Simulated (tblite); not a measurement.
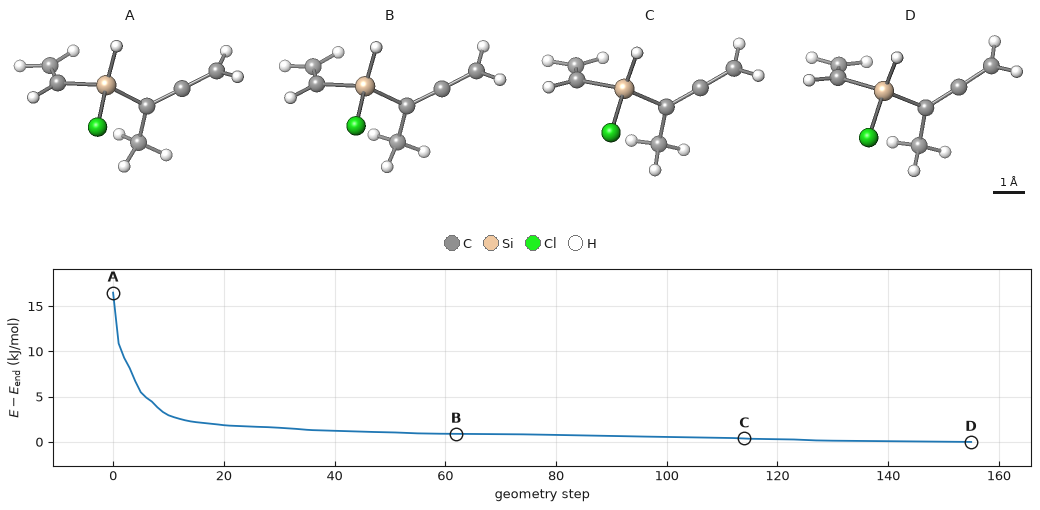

Frames of a relaxation of C6H9ClSi, marked on the history of the run. The picture is a ball-and-stick view, seen at a tilt.

All numbers below come from tblite 0.8.0, GFN2-xTB geometry optimisation, gas phase. 

### Describe the path.

An H atom moves most after the best rigid fit: 0.59 Å. By element the largest moves are H 0.59 Å, Cl 0.47 Å, C 0.31 Å, Si 0.27 Å. Near-neighbour distances that change, for instance: C–Si 1.832 → 1.894 Å, H–Si 1.484 → 1.463 Å, C–C 1.338 → 1.325 Å, C–H 1.093 → 1.084 Å. Bond angles that change, for instance: C–Si–Cl 104.2° → 108.7°, C–Si–C 113.5° → 109.8°, Si–C–H 113.7° → 117.1°. Groups turn about C–Si by about 25°. The energy falls by 16.5 kJ/mol in 155 geometry steps. Cost: 2.3 s on 1 thread of Intel(R) Xeon(R) Platinum 8259CL CPU @ 2.50GHz, with other jobs on the host. From step 0 to 62: H atoms move most (0.23 Å), energy −15.6 kJ/mol. From step 62 to 114: an H atom moves most (0.37 Å), energy −0.52 kJ/mol. From step 114 to 155: an H atom moves most (0.24 Å), energy −0.38 kJ/mol.
